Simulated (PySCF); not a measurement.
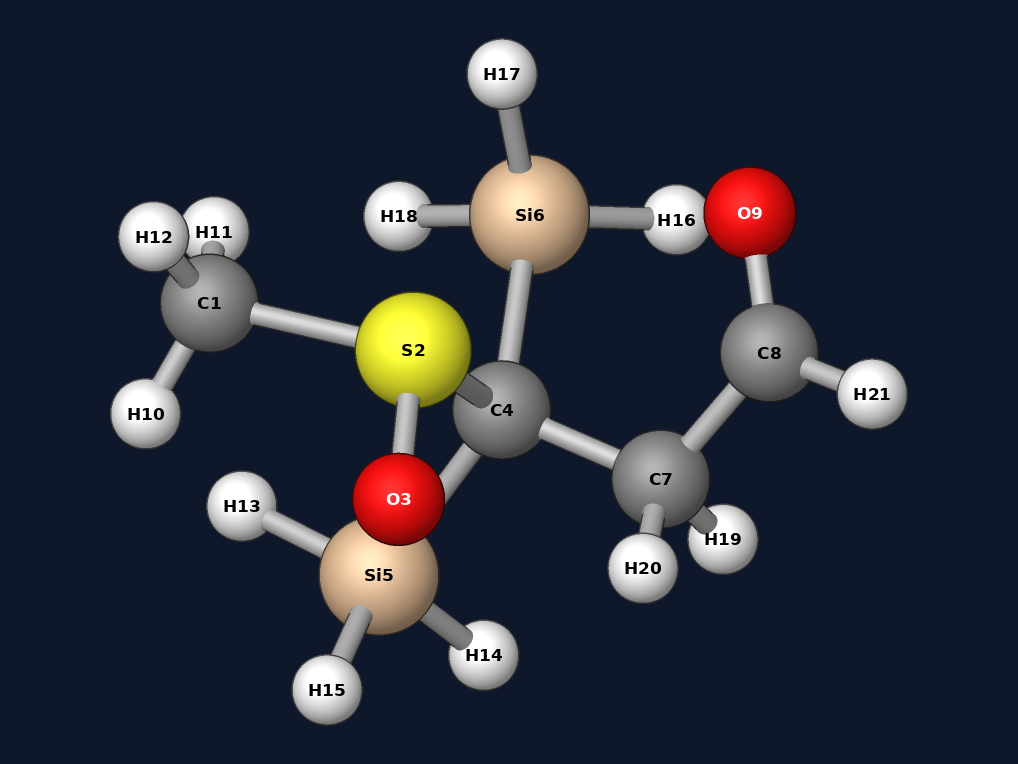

The geometry was computed by an optimisation with GFN2-xTB. No frequency run is at hand to confirm it as a minimum. Level of theory: GIAO PBE0/pcSseg-1 NMR shielding, non-relativistic, gas phase (PySCF 2.14.0). Principal shieldings σ11 ≤ σ22 ≤ σ33, span Ω = σ33 − σ11, skew κ = 3(σiso − σ22)/Ω.

Which C atom has the most anisotropic shielding?

C8, with a span of 217 ppm.

Give the shielding tensors of the C atoms.

```csv
atom,σ11,σ22,σ33,σiso,Ω,κ
C1,106.8,136.5,183.6,142.3,76.9,0.23
C4,128.8,138.7,189.5,152.3,60.7,0.67
C7,105.6,134.7,177.8,139.4,72.3,0.19
C8,−120.8,−55.4,96.7,−26.5,217.5,0.40
```

Shieldings and span in ppm.

The geometry is semi-empirical. Around Si such bond lengths and angles can be off by a tenth of an ångström or more and by several degrees, and values that hang on the shape move with them.

Run time: the PBE0/pcSseg-1 NMR shielding run behind this (21 atoms in its input) took 1.8 min of wall time on one thread of Arm Neoverse N1, with a peak memory of 1.1 GiB. The host was shared with other jobs, which can slow a run.
